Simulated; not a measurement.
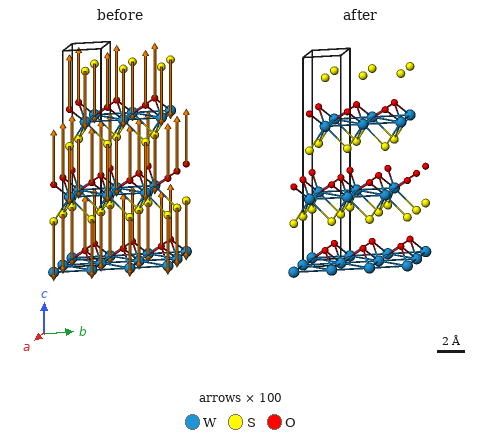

The structure of a crystal of WSO (a generated structure, set up in R3m) before (left) and after (right) a relaxation, at one scale. The orange arrows give the displacements (the part carried along by the change of the cell is left out), magnified 100 times.

A ball-and-stick model of the conventional cell (3 times the calculation's cell), repeated 2 × 3 × 1 with one cell outlined, seen slightly off an axis. Lengths and directions refer to the drawn axes.

Case: relaxed at 3 GPa.

The calculation used DFT PBE+D3(BJ), scalar-relativistic, plane waves, PAW. (plane-wave cutoff 420 eV; k-point mesh 12 × 12 × 12; occupations fixed; target pressure 3 GPa; no spin polarisation; cell and atoms relaxed; force threshold 0.001 eV/Å; at most 60 steps)

Q: Describe what moved and what it gained.

A: Over 5 accepted moves (9 points after the start) the energy rises by 14.7 meV per cell of the calculation. With the target pressure of 3 GPa, the enthalpy E + pV changes by −17.5 meV per cell of the calculation. Largest force component: 0.00018 eV/Å at the start, 0.00053 eV/Å at the end. The pressure goes from 0.00 to 2.99 GPa. The line search rejected the trial steps at points 1, 3 of the run. At 2 points the geometry stayed and the basis and grid were re-selected for the new cell (energy shift of 2.6 meV per cell of the calculation at most each time). The S atom moves most relative to the cell: 0.046 Å along −c. Largest moves by element: S 0.046 Å, O 0.042 Å, W 0.003 Å. Cell: a = b 2.983 → 2.969 Å (−0.5 %), c 16.544 → 16.029 Å (−3.1 %). Volume −4.0 %. Some distances before and after: W–W 2.983 → 2.969 Å, S–W 2.374 → 2.367 Å, O–W 2.089 → 2.083 Å. The space group stays R3m (No. 160).

The PBE+D3(BJ) cell relaxation behind this (3 atoms in its input) needed 1.9 min of wall time on one thread (processor not recorded). The program was a development build.
